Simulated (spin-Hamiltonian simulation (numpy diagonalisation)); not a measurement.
# Muonium with an anisotropic coupling

Computed from the exact levels of a muon and an electron spin that couple to one another. The muon's hyperfine coupling is 287 MHz along its axis and 32.0 MHz across it; the field makes 0° with the axis. In the right-hand plot larger points have a larger amplitude, and those under 0.02 are left out.

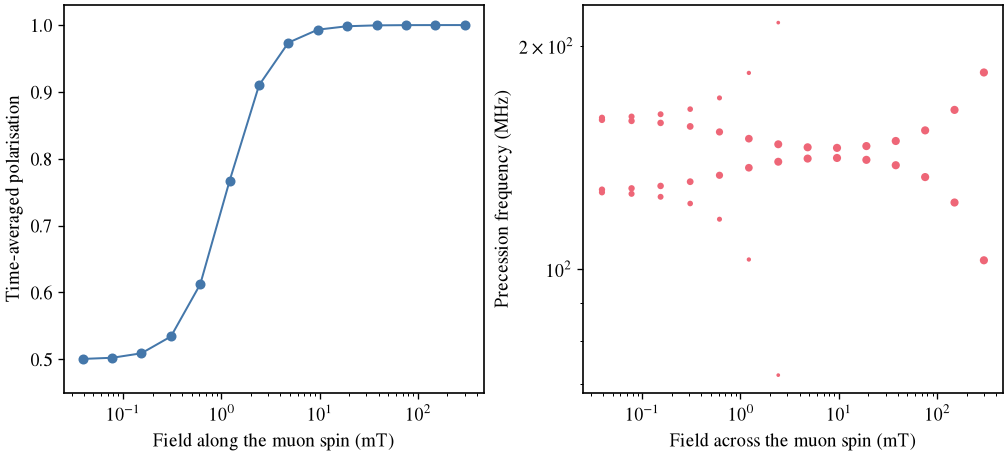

At the lowest field the muon keeps 50 % of its polarisation on average; at 300 mT along its spin it keeps 100 %. The field decouples it from the electron. At 300 mT across the spin two frequencies remain, 102.81 and 184.19 MHz. Their sum, 287.0 MHz, is the coupling for this field direction, √(A∥² cos²θ + A⊥² sin²θ).
